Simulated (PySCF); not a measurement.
# Mg2H4O2 ((HMg-mu-OH)2): HF/x2c-TZVPall (sfX2C)

What is the vertical ionisation energy of Mg2H4O2 ((HMg-mu-OH)2) at HF/x2c-TZVPall (sfX2C)? Input form: a Python script.

The results are computed with PySCF 2.14.0.

## 1. The molecule

Mg2H4O2: 8 atoms, total charge 0, spin state singlet. Geometry: a GFN2-xTB relaxation, a rough one for these elements and not checked as a minimum.

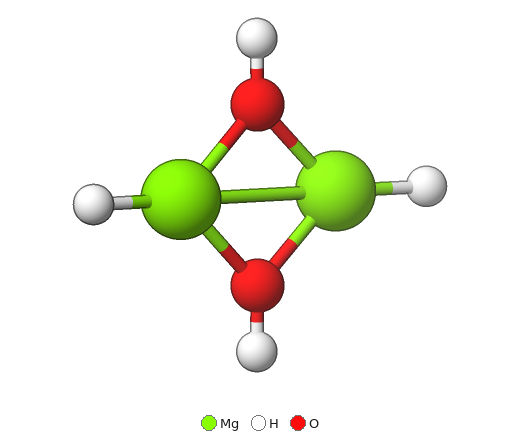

The structure, seen from a chosen angle (magnesium green, hydrogen white, oxygen red).

## 2. A single-point energy at HF/x2c-TZVPall (sfX2C)

Contents of input.py:

```python
from pyscf import gto, scf

system = gto.Mole()
system.atom = '''
Mg  -0.964940  -0.863490   0.319700
H   -2.089330  -1.831890   0.720620
O   -0.813160   0.598610  -0.837060
Mg   0.963280   0.866950  -0.315910
H    2.060400   1.891370  -0.647380
O    0.823000  -0.618730   0.812500
H   -1.404800   1.032020  -1.451760
H    1.425560  -1.074830   1.399280
'''
system.verbose = 3
system.charge = 0
system.spin = 0
system.max_memory = 1860
system.basis = 'x2c-tzvpall'
system.build()

myscf = scf.RHF(system)
myscf = myscf.sfx2c1e()
myscf.conv_tol = 1e-10
myscf.kernel()
if not myscf.converged:
    myscf = myscf.newton().run(myscf.mo_coeff, myscf.mo_occ)

etot = myscf.e_tot
print('Final energy', etot)
```

Command:

```
OMP_NUM_THREADS=1 python input.py
```

Standard output:

```text
converged SCF energy = -552.1853268205
Final energy -552.1853268204995
```

Wall time 5.4 s (1 thread of INTEL XEON PLATINUM 8581C at 2.30GHz (Emerald Rapids), shared host); peak memory 0.63 GiB.

## 3. The doublet cation

Contents of calc.py:

```python
from pyscf import gto, scf

mol = gto.M(
    atom='''
Mg      -0.964940      -0.863490       0.319700
H       -2.089330      -1.831890       0.720620
O       -0.813160       0.598610      -0.837060
Mg       0.963280       0.866950      -0.315910
H        2.060400       1.891370      -0.647380
O        0.823000      -0.618730       0.812500
H       -1.404800       1.032020      -1.451760
H        1.425560      -1.074830       1.399280
''',
    spin=1,
    verbose=4,
    max_memory=1860,
    basis='x2c-tzvpall',
    charge=1,
)

mf = scf.UHF(mol)
mf = mf.x2c()
mf.conv_tol = 1e-10
mf.kernel()
if not mf.converged:
    mf = mf.newton().run(mf.mo_coeff, mf.mo_occ)

etot = mf.e_tot
print('E(%s) = %.9f' % ('HF', etot))
```

Command:

```
OMP_NUM_THREADS=1 python calc.py
```

Standard output:

```text
PySCF version 2.14.0

[INPUT] num. atoms = 8
[INPUT] num. electrons = 43
[INPUT] charge = 1
[INPUT] spin (= nelec alpha-beta = 2S) = 1
[INPUT] symmetry False subgroup None
[INPUT] Mole.unit = angstrom
[INPUT] Symbol           X                Y                Z      unit          X                Y                Z       unit  Magmom
[INPUT]  1 Mg    -0.964940000000  -0.863490000000   0.319700000000 AA   -1.823472326638  -1.631759611301   0.604145442023 Bohr   0.0
[INPUT]  2 H     -2.089330000000  -1.831890000000   0.720620000000 AA   -3.948261483838  -3.461770390329   1.361774439884 Bohr   0.0
[INPUT]  3 O     -0.813160000000   0.598610000000  -0.837060000000 AA   -1.536649695451   1.131208955426  -1.581814149828 Bohr   0.0
[INPUT]  4 Mg     0.963280000000   0.866950000000  -0.315910000000 AA    1.820335381271   1.638298063692  -0.596983380011 Bohr   0.0
[INPUT]  5 H      2.060400000000   1.891370000000  -0.647380000000 AA    3.893591707054   3.574171300219  -1.223370898521 Bohr   0.0
[INPUT]  6 O      0.823000000000  -0.618730000000   0.812500000000 AA    1.555244600517  -1.169230245052   1.535402476209 Bohr   0.0
[INPUT]  7 H     -1.404800000000   1.032020000000  -1.451760000000 AA   -2.654687259789   1.950235155074  -2.743428798599 Bohr   0.0
[INPUT]  8 H      1.425560000000  -1.074830000000   1.399280000000 AA    2.693917974135  -2.031134330466   2.644255971581 Bohr   0.0

nuclear repulsion = 188.402854779852
number of shells = 22
number of NR pGTOs = 230
number of NR cGTOs = 150
basis = x2c-tzvpall
ecp = {}

******** <class 'pyscf.x2c.sfx2c1e.sfX2C1eUHF'> ********
method = sfX2C1eUHF
initial guess = minao
damping factor = 0
level_shift factor = 0
DIIS = <class 'pyscf.scf.diis.CDIIS'>
diis_start_cycle = 1
diis_space = 8
diis_damp = 0
SCF conv_tol = 1e-10
SCF conv_tol_grad = None
SCF max_cycles = 50
direct_scf = True
direct_scf_tol = 1e-13
number electrons alpha = 22  beta = 21

******** <class 'pyscf.x2c.sfx2c1e.SpinFreeX2CHelper'> ********
approx = 1e
xuncontract = 1
Set gradient conv threshold to 1e-05
init E= -552.317139349006
[... the frontier-level lines of each cycle are left out ...]

cycle= 1 E= -551.674880846337  delta_E= 0.642  |g|= 0.534  |ddm|=  1.5
cycle= 2 E= -551.78103399553  delta_E= -0.106  |g|= 0.358  |ddm|= 0.47
cycle= 3 E= -551.830584960211  delta_E= -0.0496  |g|= 0.0615  |ddm|= 0.175
cycle= 4 E= -551.836539843721  delta_E= -0.00595  |g|= 0.0229  |ddm|= 0.0925
cycle= 5 E= -551.837768647277  delta_E= -0.00123  |g|= 0.0105  |ddm|= 0.0452
cycle= 6 E= -551.838092350809  delta_E= -0.000324  |g|= 0.00285  |ddm|= 0.0326
cycle= 7 E= -551.838110004953  delta_E= -1.77e-05  |g|= 0.00121  |ddm|= 0.00688
cycle= 8 E= -551.83811281579  delta_E= -2.81e-06  |g|= 0.000461  |ddm|= 0.00264
cycle= 9 E= -551.838113519573  delta_E= -7.04e-07  |g|= 0.000376  |ddm|= 0.00111
cycle= 10 E= -551.838113889019  delta_E= -3.69e-07  |g|= 0.000427  |ddm|= 0.000545
cycle= 11 E= -551.838113056073  delta_E= 8.33e-07  |g|= 0.000254  |ddm|= 0.0016
cycle= 12 E= -551.838112873786  delta_E= 1.82e-07  |g|= 0.000115  |ddm|= 0.00107
cycle= 13 E= -551.83811288176  delta_E= -7.97e-09  |g|= 3.55e-05  |ddm|= 0.000432
cycle= 14 E= -551.838112883229  delta_E= -1.47e-09  |g|= 1.23e-05  |ddm|= 8.77e-05
cycle= 15 E= -551.838112883421  delta_E= -1.92e-10  |g|= 5.01e-06  |ddm|= 2.69e-05
cycle= 16 E= -551.83811288345  delta_E= -2.94e-11  |g|= 2.01e-06  |ddm|= 7.57e-06
Extra cycle  E= -551.838112883454  delta_E= -4.21e-12  |g|= 1.29e-06  |ddm|= 2.85e-06
converged SCF energy = -551.838112883454  <S^2> = 0.84115526  2S+1 = 2.0891676
E(HF) = -551.838112883
```

Run time: 9.6 s. Hardware: 1 thread of INTEL XEON PLATINUM 8581C at 2.30GHz (Emerald Rapids), shared host; peak memory 0.63 GiB.

## 4. Summary of results

Level: HF/x2c-TZVPall (sfX2C).

| quantity | value |
| --- | --- |
| singlet Mg2H4O2: total energy | -552.18533 Eh |
| singlet Mg2H4O2: dipole moment | 0.25 D |
| singlet Mg2H4O2: HOMO energy | -10.26 eV |
| singlet Mg2H4O2: LUMO energy | 1.67 eV |
| singlet Mg2H4O2: HOMO–LUMO gap | 11.93 eV |
| doublet cation: total energy | -551.83811 Eh |
| doublet cation: HOMO energy (highest over α and β) | -11.97 eV |
| doublet cation: LUMO energy (lowest over α and β) | -8.82 eV |
| doublet cation: ⟨S²⟩ | 0.841 |
| vertical ionisation energy (to the doublet cation) | 9.448 eV |

What this shows: Removing an electron at fixed nuclei costs 9.45 eV (218 kcal/mol). −ε(HOMO) before ionisation, 10.26 eV, is 0.81 eV above this ionisation energy.
